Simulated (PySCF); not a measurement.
## Run report: GeSiH$_{4}$O$_{2}$ (charge +1), geometry relaxation (part 1 of 2)

- system: GeSiH$_{4}$O$_{2}$, charge +1, multiplicity 2
- method: HF/6-31G*, UHF (PySCF 2.14.0)

The atoms were displaced at random from an optimised geometry. The geometry is that of the parent species in another charge or spin state. Figures and captions count atoms from 1; the log counts them from 0 in places.

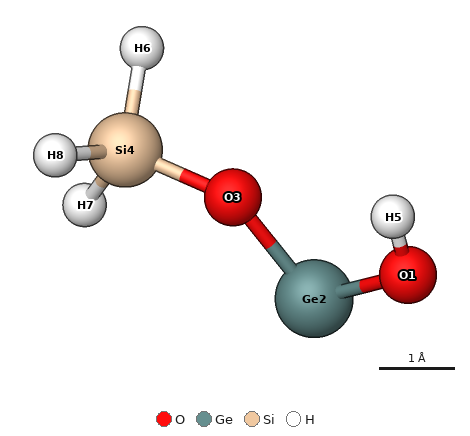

Figure 1. The input geometry (ball-and-stick view, seen at a tilt; atoms are numbered from 1 in the order of the input). Sticks mark near contacts. Bond lengths as drawn: Ge–O 1.82 to 1.83 Å, H–O 0.97 Å, H–Si 1.44 to 1.47 Å and O–Si 1.66 Å.

The input (input.py):
```python
import numpy
from pyscf import gto, scf, symm
from pyscf.hessian import thermo
from pyscf.geomopt.geometric_solver import kernel as optimise

mol = gto.M(
    atom='start.xyz',
    charge=1,
    max_memory=1860,
    basis='6-31g*',
    spin=1,
    verbose=3,
)

myscf = scf.UHF(mol)
myscf.conv_tol = 1e-10
myscf = myscf.newton()
converged, mol_eq = optimise(myscf, maxsteps=80)
print('converged:', converged)
print(mol_eq.tostring())

myscf.reset(mol_eq)
mol = mol_eq
myscf.kernel()
e_final = myscf.e_tot
print(f'total energy: {e_final:.8f} hartree')
hess = myscf.Hessian().kernel()
modes = thermo.harmonic_analysis(mol, hess)
print('frequencies (1/cm)', numpy.round(modes['freq_wavenumber'], 1))
symm.geom.TOLERANCE = 1e-3  # for the symmetry number
th = thermo.thermo(myscf, modes['freq_au'], 298.15, 101325)
thermo.dump_thermo(mol, th)
```

File start.xyz:
```
8
GeH4O2Si
O      1.411960     2.526217     0.160375
Ge     1.646907     0.896487    -0.624800
O      0.090889     0.202101     0.042371
Si    -0.715018    -1.239789    -0.061070
H      0.563420     2.594407     0.620514
H     -1.992820    -0.988624    -0.672516
H      0.032452    -2.202556    -0.880071
H     -0.887130    -1.776342     1.296719
```

Run as:
```bash
OMP_NUM_THREADS=1 python input.py
```

What the program printed:
```
#|     Arguments passed to driver run_optimizer():      |#
customengine              <pyscf.geomopt.geometric_solver.PySCFEngine object>
maxiter                   80
----------------------------------------------------------
Custom engine selected.
Bonds will be generated from interatomic distances less than 1.20 times sum of covalent radii
24 internal coordinates being used (instead of 24 Cartesians)
Internal coordinate system (atoms numbered from 1):
Distance 1-2
Distance 1-5
Distance 2-3
Distance 3-4
Distance 4-6
Distance 4-7
Distance 4-8
Angle 2-1-5
Angle 1-2-3
Angle 2-3-4
Angle 3-4-6
Angle 3-4-7
Angle 3-4-8
Angle 6-4-7
Angle 6-4-8
Angle 7-4-8
Dihedral 5-1-2-3
Dihedral 1-2-3-4
Dihedral 2-3-4-6
Dihedral 2-3-4-7
Dihedral 2-3-4-8
Translation-X 1-8
Translation-Y 1-8
Translation-Z 1-8
Rotation-A 1-8
Rotation-B 1-8
Rotation-C 1-8
<class 'geometric.internal.Distance'> : 7
<class 'geometric.internal.Angle'> : 9
<class 'geometric.internal.Dihedral'> : 5
<class 'geometric.internal.TranslationX'> : 1
<class 'geometric.internal.TranslationY'> : 1
<class 'geometric.internal.TranslationZ'> : 1
<class 'geometric.internal.RotationA'> : 1
<class 'geometric.internal.RotationB'> : 1
<class 'geometric.internal.RotationC'> : 1
> ===== Optimization Info: ====
> Job type: Energy minimization
> Maximum number of optimization cycles: 80
> Initial / maximum trust radius (Angstrom): 0.100 / 0.300
> Convergence Criteria:
> Will converge when all 5 criteria are reached:
>  |Delta-E| < 1.00e-06
>  RMS-Grad  < 3.00e-04
>  Max-Grad  < 4.50e-04
>  RMS-Disp  < 1.20e-03
>  Max-Disp  < 1.80e-03
> === End Optimization Info ===

Geometry optimization cycle 1
Cartesian coordinates (Angstrom)
 Atom        New coordinates             dX        dY        dZ
   O   1.411960   2.526217   0.160375    0.000000  0.000000  0.000000
  Ge   1.646907   0.896487  -0.624800   -0.000000  0.000000  0.000000
   O   0.090889   0.202101   0.042371    0.000000 -0.000000  0.000000
  Si  -0.715018  -1.239789  -0.061070    0.000000  0.000000  0.000000
   H   0.563420   2.594407   0.620514    0.000000  0.000000  0.000000
   H  -1.992820  -0.988624  -0.672516    0.000000  0.000000  0.000000
   H   0.032452  -2.202556  -0.880071    0.000000  0.000000  0.000000
   H  -0.887130  -1.776342   1.296719    0.000000  0.000000  0.000000

WARN: Mole.unit (angstrom) is changed to Bohr

WARN: HOMO -0.303910897304235 >= LUMO -0.303910897304235

converged SCF energy = -2515.77171561752  <S^2> = 0.81346527  2S+1 = 2.062489
--------------- SecondOrderUHF_Scanner gradients ---------------
         x                y                z
0 O    -0.0129581554     0.0405746330     0.0253024785
1 Ge     0.0419096626    -0.0536764067    -0.0469201262
2 O    -0.0463367543    -0.0290597291     0.0156699872
3 Si     0.0295599992     0.0572654586    -0.0067813915
4 H    -0.0101286947     0.0028755374     0.0057827140
5 H     0.0078926793    -0.0067837524     0.0052075285
6 H    -0.0060188372    -0.0058840540     0.0005712705
7 H    -0.0039198996    -0.0053116867     0.0011675390
----------------------------------------------
cycle 1: E = -2515.77171562  dE = -2515.77  norm(grad) = 0.130865
Step    0 : Gradient = 4.627e-02/8.270e-02 (rms/max) Energy = -2515.7717156175
Hessian Eigenvalues: 2.30000e-02 2.30000e-02 2.30000e-02 ... 2.50000e-01 4.18914e-01 5.38545e-01

Geometry optimization cycle 2
Cartesian coordinates (Angstrom)
 Atom        New coordinates             dX        dY        dZ
   O   1.499988   2.559972   0.119964    0.088028  0.033755 -0.040411
  Ge   1.546871   0.951639  -0.543591   -0.100036  0.055152  0.081209
   O   0.034293   0.187264   0.070005   -0.056596 -0.014837  0.027634
  Si  -0.757436  -1.314662  -0.064069   -0.042418 -0.074873 -0.002999
   H   0.687268   2.718799   0.601564    0.123848  0.124392 -0.018950
   H  -2.041966  -1.057265  -0.701125   -0.049146 -0.068641 -0.028609
   H   0.079829  -2.188708  -0.894050    0.047377  0.013848 -0.013979
   H  -0.898187  -1.845139   1.292824   -0.011057 -0.068797 -0.003895
converged SCF energy = -2515.79238529474  <S^2> = 0.78561353  2S+1 = 2.035302
--------------- SecondOrderUHF_Scanner gradients ---------------
         x                y                z
0 O    -0.0086332899     0.0194681281     0.0138494108
1 Ge     0.0447003663    -0.0087761673    -0.0312142916
2 O    -0.0441815312    -0.0211634548     0.0184461139
3 Si     0.0104001842     0.0211207873    -0.0004045628
4 H     0.0002678538    -0.0025581827    -0.0018215160
5 H     0.0008177333    -0.0028264891     0.0008792884
6 H    -0.0017968389    -0.0025071213    -0.0000792819
7 H    -0.0015744775    -0.0027575002     0.0003448391
----------------------------------------------
cycle 2: E = -2515.79238529  dE = -0.0206697  norm(grad) = 0.0838361
Step    1 : Displace = 1.051e-01/1.766e-01 (rms/max) Trust = 1.000e-01 (=) Grad = 2.964e-02/5.522e-02 (rms/max) E (change) = -2515.7923852947 (-2.067e-02) Quality = 1.183
Hessian Eigenvalues: 2.29921e-02 2.30000e-02 2.30001e-02 ... 3.29801e-01 4.58737e-01 5.57898e-01

Geometry optimization cycle 3
Cartesian coordinates (Angstrom)
 Atom        New coordinates             dX        dY        dZ
   O   1.572368   2.532461   0.057149    0.072380 -0.027511 -0.062815
  Ge   1.329498   0.969902  -0.411987   -0.217373  0.018263  0.131604
   O  -0.029210   0.180745   0.100217   -0.063504 -0.006519  0.030212
  Si  -0.781587  -1.392895  -0.079521   -0.024151 -0.078233 -0.015451
   H   0.863714   2.897122   0.585900    0.176446  0.178323 -0.015664
   H  -2.062337  -1.118101  -0.738678   -0.020371 -0.060837 -0.037553
   H   0.149356  -2.158028  -0.912994    0.069527  0.030680 -0.018944
   H  -0.891141  -1.899305   1.281435    0.007046 -0.054166 -0.011389
converged SCF energy = -2515.80134214026  <S^2> = 0.75967457  2S+1 = 2.0096513
--------------- SecondOrderUHF_Scanner gradients ---------------
         x                y                z
0 O    -0.0016625272    -0.0372279366    -0.0128509197
1 Ge    -0.0186861486     0.0309144278     0.0227922803
2 O     0.0211451732     0.0185804800    -0.0048803774
3 Si     0.0022738892    -0.0063844364    -0.0000020733
4 H    -0.0009881883    -0.0080416371    -0.0029802747
5 H    -0.0030629037     0.0011996431    -0.0014641627
6 H     0.0006794659     0.0001024311    -0.0002328776
7 H     0.0003012394     0.0008570280    -0.0003815949
----------------------------------------------
cycle 3: E = -2515.80134214  dE = -0.00895685  norm(grad) = 0.0657973
Step    2 : Displace = 1.435e-01/2.544e-01 (rms/max) Trust = 1.414e-01 (+) Grad = 2.326e-02/4.271e-02 (rms/max) E (change) = -2515.8013421403 (-8.957e-03) Quality = 0.551
Hessian Eigenvalues: 2.29959e-02 2.30000e-02 2.30001e-02 ... 3.56427e-01 4.58874e-01 5.58097e-01

Geometry optimization cycle 4
Cartesian coordinates (Angstrom)
 Atom        New coordinates             dX        dY        dZ
   O   1.578174   2.594769   0.070346    0.005806  0.062308  0.013197
  Ge   1.360064   0.969028  -0.437700    0.030566 -0.000874 -0.025713
   O  -0.032327   0.146505   0.081068   -0.003117 -0.034240 -0.019149
  Si  -0.794973  -1.416591  -0.081892   -0.013386 -0.023697 -0.002371
   H   0.890036   2.976353   0.618673    0.026323  0.079231  0.032773
   H  -2.069656  -1.144290  -0.741883   -0.007319 -0.026188 -0.003206
   H   0.127678  -2.196632  -0.909269   -0.021678 -0.038604  0.003725
   H  -0.908336  -1.917242   1.282178   -0.017195 -0.017937  0.000743
converged SCF energy = -2515.80486171005  <S^2> = 0.76375088  2S+1 = 2.0137039
--------------- SecondOrderUHF_Scanner gradients ---------------
         x                y                z
0 O     0.0018945515     0.0091481879     0.0026846868
1 Ge     0.0072500265    -0.0051191485    -0.0065785519
2 O    -0.0081285777    -0.0009946532     0.0047521627
3 Si    -0.0003290083    -0.0039843612    -0.0000551211
4 H    -0.0006214165    -0.0006891478    -0.0000555919
5 H    -0.0008740933     0.0005374278    -0.0005727941
6 H     0.0005241172     0.0006972125     0.0000050828
7 H     0.0002844005     0.0004044825    -0.0001798734
----------------------------------------------
cycle 4: E = -2515.80486171  dE = -0.00351957  norm(grad) = 0.0180402
Step    3 : Displace = 4.916e-02/8.957e-02 (rms/max) Trust = 1.414e-01 (=) Grad = 6.378e-03/1.105e-02 (rms/max) E (change) = -2515.8048617101 (-3.520e-03) Quality = 0.746
Hessian Eigenvalues: 2.29684e-02 2.30000e-02 2.30001e-02 ... 4.18148e-01 4.73714e-01 5.56365e-01

Geometry optimization cycle 5
Cartesian coordinates (Angstrom)
 Atom        New coordinates             dX        dY        dZ
   O   1.571185   2.592399   0.071080   -0.006990 -0.002370  0.000734
  Ge   1.353495   0.976277  -0.433601   -0.006569  0.007249  0.004098
   O  -0.021222   0.143105   0.070190    0.011105 -0.003400 -0.010878
  Si  -0.791994  -1.416790  -0.084124    0.002979 -0.000199 -0.002232
   H   0.895207   2.986003   0.625536    0.005171  0.009649  0.006863
   H  -2.065038  -1.142975  -0.741038    0.004618  0.001315  0.000845
   H   0.118253  -2.213927  -0.908777   -0.009424 -0.017295  0.000492
   H  -0.909226  -1.912190   1.282257   -0.000889  0.005052  0.000078
converged SCF energy = -2515.80525215254  <S^2> = 0.76240898  2S+1 = 2.0123707
--------------- SecondOrderUHF_Scanner gradients ---------------
         x                y                z
0 O     0.0011310557     0.0031234048     0.0006664525
1 Ge     0.0004774043    -0.0031936719    -0.0016506913
2 O    -0.0008243653     0.0033924177     0.0019386251
3 Si    -0.0005032096    -0.0029759168    -0.0008004521
4 H    -0.0004316418    -0.0005043203    -0.0000215820
5 H     0.0000095415     0.0000099647    -0.0000485287
6 H     0.0001068912     0.0001245822    -0.0000343008
7 H     0.0000343240     0.0000235396    -0.0000495227
----------------------------------------------
cycle 5: E = -2515.80525215  dE = -0.000390442  norm(grad) = 0.00712767
Step    4 : Displace = 1.140e-02/1.976e-02 (rms/max) Trust = 1.414e-01 (=) Grad = 2.520e-03/3.993e-03 (rms/max) E (change) = -2515.8052521525 (-3.904e-04) Quality = 1.327
Hessian Eigenvalues: 2.28643e-02 2.30000e-02 2.30001e-02 ... 4.44639e-01 4.64130e-01 5.56336e-01

Geometry optimization cycle 6
Cartesian coordinates (Angstrom)
 Atom        New coordinates             dX        dY        dZ
   O   1.558526   2.592328   0.076377   -0.012659 -0.000071  0.005297
  Ge   1.360362   0.984719  -0.436925    0.006867  0.008443 -0.003323
   O  -0.002686   0.131917   0.051608    0.018536 -0.011188 -0.018583
  Si  -0.788983  -1.416263  -0.086197    0.003010  0.000527 -0.002073
   H   0.888477   2.987239   0.636872   -0.006730  0.001236  0.011336
   H  -2.061425  -1.133685  -0.738844    0.003613  0.009290  0.002195
   H   0.104500  -2.236130  -0.906615   -0.013753 -0.022204  0.002162
   H  -0.908110  -1.898223   1.285246    0.001116  0.013967  0.002990
converged SCF energy = -2515.8054043481  <S^2> = 0.76182142  2S+1 = 2.0117867
--------------- SecondOrderUHF_Scanner gradients ---------------
         x                y                z
0 O     0.0001200847    -0.0017263265    -0.0007494635
1 Ge    -0.0006742153     0.0003317379     0.0005216452
2 O     0.0006627128     0.0030154816     0.0008024907
3 Si    -0.0001764248    -0.0013404503    -0.0008271267
4 H    -0.0002343439    -0.0000789156     0.0001070319
5 H     0.0003497950    -0.0001044587     0.0001461970
6 H    -0.0000382531    -0.0000516363    -0.0000181127
7 H    -0.0000093553    -0.0000454321     0.0000173380
----------------------------------------------
cycle 6: E = -2515.80540435  dE = -0.000152196  norm(grad) = 0.0041612
Step    5 : Displace = 1.701e-02/2.854e-02 (rms/max) Trust = 2.000e-01 (+) Grad = 1.471e-03/3.190e-03 (rms/max) E (change) = -2515.8054043481 (-1.522e-04) Quality = 1.331
Hessian Eigenvalues: 2.27162e-02 2.30000e-02 2.30004e-02 ... 4.40626e-01 5.54495e-01 5.77623e-01

Geometry optimization cycle 7
Cartesian coordinates (Angstrom)
 Atom        New coordinates             dX        dY        dZ
   O   1.547867   2.597819   0.083787   -0.010659  0.005491  0.007409
  Ge   1.370181   0.992537  -0.441209    0.009819  0.007817 -0.004284
   O   0.017777   0.117584   0.031633    0.020463 -0.014332 -0.019975
  Si  -0.787026  -1.417422  -0.088095    0.001958 -0.001159 -0.001898
   H   0.879235   2.989271   0.647709   -0.009242  0.002033  0.010838
   H  -2.060037  -1.123949  -0.736437    0.001389  0.009736  0.002406
   H   0.089368  -2.259317  -0.904435   -0.015132 -0.023186  0.002181
   H  -0.906706  -1.884623   1.288569    0.001405  0.013601  0.003323
converged SCF energy = -2515.8054870415  <S^2> = 0.76154586  2S+1 = 2.0115127
--------------- SecondOrderUHF_Scanner gradients ---------------
         x                y                z
0 O    -0.0005567583    -0.0021858628    -0.0005892077
1 Ge    -0.0007761500     0.0006618778     0.0007680923
2 O     0.0006274014     0.0014979483     0.0001945762
3 Si     0.0003816169    -0.0000077000    -0.0004142911
4 H     0.0002334336     0.0002522184     0.0000017840
5 H     0.0001258443    -0.0000666969     0.0000413908
6 H    -0.0000371385    -0.0001001879    -0.0000119832
7 H     0.0000017507    -0.0000515970     0.0000096387
----------------------------------------------
cycle 7: E = -2515.80548704  dE = -8.26934e-05  norm(grad) = 0.00319573
Step    6 : Displace = 1.832e-02/3.200e-02 (rms/max) Trust = 2.828e-01 (+) Grad = 1.130e-03/2.331e-03 (rms/max) E (change) = -2515.8054870415 (-8.269e-05) Quality = 1.417
Hessian Eigenvalues: 2.27972e-02 2.30000e-02 2.30022e-02 ... 4.44262e-01 5.13074e-01 5.56856e-01

Geometry optimization cycle 8
Cartesian coordinates (Angstrom)
 Atom        New coordinates             dX        dY        dZ
   O   1.538933   2.604782   0.092142   -0.008934  0.006963  0.008355
  Ge   1.383647   0.999880  -0.446474    0.013466  0.007344 -0.005265
   O   0.039669   0.104191   0.012486    0.021892 -0.013394 -0.019147
  Si  -0.785174  -1.417855  -0.089499    0.001851 -0.000433 -0.001404
   H   0.863513   2.984352   0.656009   -0.015721 -0.004919  0.008300
   H  -2.058224  -1.112009  -0.732632    0.001813  0.011940  0.003805
   H   0.073269  -2.280705  -0.902611   -0.016099 -0.021389  0.001824
   H  -0.904974  -1.870734   1.292101    0.001732  0.013888  0.003532
converged SCF energy = -2515.80553318242  <S^2> = 0.76146839  2S+1 = 2.0114357
--------------- SecondOrderUHF_Scanner gradients ---------------
         x                y                z
0 O    -0.0006238040    -0.0011942293    -0.0001639802
1 Ge     0.0001047508     0.0004872857     0.0001739088
2 O    -0.0004208764    -0.0003173014     0.0001007283
3 Si     0.0005910796     0.0008459016    -0.0001421088
4 H     0.0003404055     0.0003845067    -0.0000056056
5 H     0.0000703101    -0.0000648363     0.0000293511
6 H    -0.0000461323    -0.0000844959    -0.0000009248
7 H    -0.0000157333    -0.0000568311     0.0000086311
----------------------------------------------
cycle 8: E = -2515.80553318  dE = -4.61409e-05  norm(grad) = 0.00194436
Step    7 : Displace = 1.910e-02/3.203e-02 (rms/max) Trust = 3.000e-01 (+) Grad = 6.874e-04/1.357e-03 (rms/max) E (change) = -2515.8055331824 (-4.614e-05) Quality = 1.298
Hessian Eigenvalues: 2.29179e-02 2.29758e-02 2.30001e-02 ... 4.53345e-01 4.81121e-01 5.56393e-01
```

The PySCF run behind this (8 atoms in its input) needed 4.7 min of wall time on one thread of Arm Neoverse V1. The host was shared with other jobs, which can slow a run.
